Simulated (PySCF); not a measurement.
Input file:

```
{"job": {"kind": "nmr", "xc": "PBE0", "basis": "pcSseg-1"}, "charge": 0, "multiplicity": 1}
O      3.952378     1.565505    -0.780360
C      3.251403     0.680927    -0.363076
O      3.729472    -0.435451     0.206007
C      1.816117     0.682526    -0.407263
C      0.618054     0.755390    -0.501746
C     -0.830091     0.762940    -0.519196
N     -1.369494    -0.358180     0.212296
Si    -2.841693    -1.149588    -0.184748
H      4.699030    -0.410461     0.216586
H     -1.170361     0.695477    -1.556663
H     -1.172266     1.730931    -0.115959
H     -1.023601    -0.394478     1.158422
H     -4.041047    -0.314384    -0.002312
H     -2.740431    -1.504116    -1.601252
H     -2.881884    -2.299049     0.711695
```

Launched as:

```sh
OMP_NUM_THREADS=1 python probes_run.py task.json out
```

Geometry: GFN2-xTB.

These are results of PySCF 2.14.0, PBE0/pcSseg-1, SCF density, gas phase, non-relativistic, not measurements.

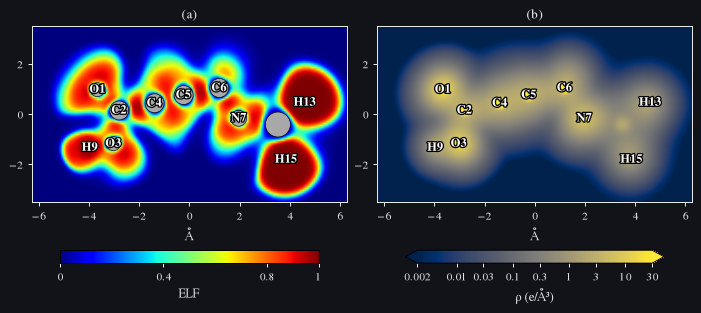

C$_{4}$H$_{7}$NO$_{2}$Si (SMILES O=C(O)C#CCN[SiH3]). (a) electron localisation function; (b) total electron density on the plane of atoms O3, C2 and C4. Grey discs cover the atomic cores in the ELF map.

Describe what can be read from this map.

- The plane passes through O, C, N and H nuclei.
- C–O (1.20 Å): the density is about 3.3 e/Å³ at the midpoint; the ELF peaks at about 0.85 between the atoms: a short, multiple covalent bond.
- C–C (1.20 Å): the density is about 2.7 e/Å³ at the midpoint; the ELF peaks at about 0.85 between the atoms (a multiple bond).
- C–N (1.44 Å): the density is about 1.9 e/Å³ at the midpoint; the ELF peaks at about 0.90 between the atoms (a covalent bond).
- O–H (0.97 Å): ρ at the midpoint is about 3.7 e/Å³; the ELF climbs to about 1 towards the hydrogen, as it does in any bond to H; a covalent bond by its length.
- C–O (1.34 Å): the density is about 2.5 e/Å³ at the midpoint; the ELF peaks at about 0.90 between the atoms, as expected for a shared but strongly polarised pair.
- The ELF also peaks beside O3, N7 and O1, away from the bonds: lone-pair regions.

The PBE0/pcSseg-1 NMR shielding run behind this (15 atoms in its input) took 59 s (wall time) on one thread of Arm Neoverse N1, with a peak memory of 0.77 GiB. The host was shared with other jobs.
